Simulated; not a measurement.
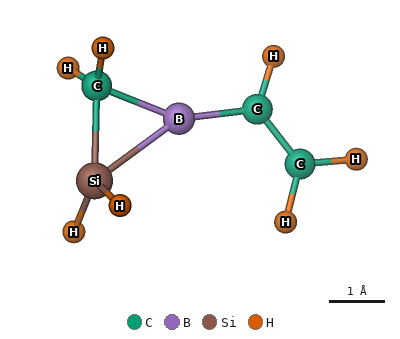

This is the input geometry for a relaxation of C₃H₇BSi (coarse preliminary run). A ball-and-stick model, seen at a tilt.

The start comes from a force field.

These are results of RKS PBE-D4/def2-SVP, not measurements.

Input
```yaml
crystal:
  periodic: [false, false, false]
  atoms:
    - {symbol: C, position_ang: [-2.214800, 0.452500, 0.117800]}
    - {symbol: C, position_ang: [-1.430100, -0.531000, 0.269800]}
    - {symbol: B, position_ang: [0.081400, -0.352700, 0.055300]}
    - {symbol: C, position_ang: [1.656000, -0.918300, 0.054800]}
    - {symbol: Si, position_ang: [1.747400, 0.781000, -0.396400]}
    - {symbol: H, position_ang: [-1.901100, 1.499100, -0.174100]}
    - {symbol: H, position_ang: [-3.302300, 0.356500, 0.255000]}
    - {symbol: H, position_ang: [-1.774900, -1.485700, 0.542600]}
    - {symbol: H, position_ang: [1.771800, -1.624900, -0.728800]}
    - {symbol: H, position_ang: [1.959800, -1.190400, 1.092100]}
    - {symbol: H, position_ang: [1.598700, 1.170600, -1.770800]}
    - {symbol: H, position_ang: [1.885100, 1.788100, 0.716700]}
basis:
  gaussian: {orbitals: def2-SVP}
hamiltonian: {xc: pbe, dispersion: d4}
relax: {f_tol: 0.03, max_steps: 200}
```

Launched with:
```bash
dft run in.yaml --threads 4 --pin off --events-out ev --progress --plain --max-ram 10444MiB
```

Predict the outcome.

The atom that moves furthest after the best rigid fit is H11 (0.88 Å). Largest moves by element: H 0.88 Å, Si 0.36 Å, B 0.29 Å, C 0.27 Å. Among the contacts that change: C4–Si5 1.761 → 2.034 Å, B3–C4 1.673 → 1.512 Å, B3–Si5 2.065 → 1.946 Å, C1–C2 1.267 → 1.356 Å. Among the angles between lasting bonds that change: Si5–C4–H9 116.6° → 90.7°, B3–Si5–H11 105.9° → 127.2°, Si5–C4–H10 117.4° → 136.0°. The energy falls by 133.3 kJ/mol in 18 accepted moves (20 points after the start). The largest force component goes from 5.4 to 0.013 eV/Å. The line search rejected the trial steps at points 12, 14 of the run, counted from 0.

Step by step:

| step | E − E(0), kJ/mol | largest force component, eV/Å | note |
| --- | --- | --- | --- |
| 0 | 0.00 | 5.3702 |  |
| 1 | -96.70 | 1.5942 |  |
| 2 | -118.66 | 1.0168 |  |
| 3 | -121.26 | 0.7504 |  |
| 4 | -121.26 | 0.4754 |  |
| 5 | -121.61 | 0.3104 |  |
| 6 | -123.17 | 0.1855 |  |
| 7 | -124.20 | 0.2643 |  |
| 8 | -124.99 | 0.2513 |  |
| 9 | -127.42 | 0.5517 |  |
| 10 | -128.77 | 0.5344 |  |
| 11 | -130.18 | 0.5820 |  |
| 12 | -127.44 | 0.5280 | rejected |
| 13 | -132.54 | 0.2461 |  |
| 14 | -131.16 | 0.2375 | rejected |
| 15 | -133.13 | 0.0559 |  |
| 16 | -133.24 | 0.0704 |  |
| 17 | -133.30 | 0.0434 |  |
| 18 | -133.31 | 0.0491 |  |
| 19 | -133.33 | 0.0406 |  |
| 20 | -133.34 | 0.0133 |  |

The structure at the end:

```xyz
12

C    -2.2952    0.4619    0.1682
C    -1.3705   -0.5143    0.3410
B     0.0540   -0.4072   -0.2312
C     1.4076   -1.0309    0.0254
Si    1.4364    0.9439   -0.4595
H    -2.0398    1.3829   -0.3842
H    -3.3243    0.3859    0.5610
H    -1.6768   -1.4262    0.8899
H     2.1038   -1.2595   -0.8058
H     1.6459   -1.6335    0.9232
H     2.4449    1.0305   -1.5666
H     1.6909    2.0112    0.5726
```

After the run, drawn alike:

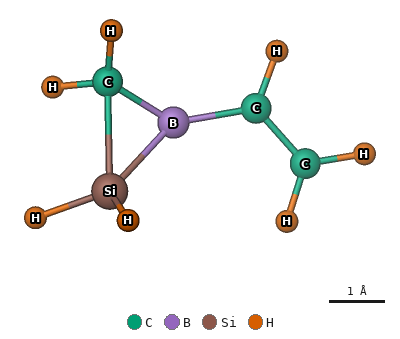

Cost: the run behind this (12 atoms in its input) took 24 s of wall time on 4 threads of Arm Neoverse V2. The host was shared, and the program was a development build.
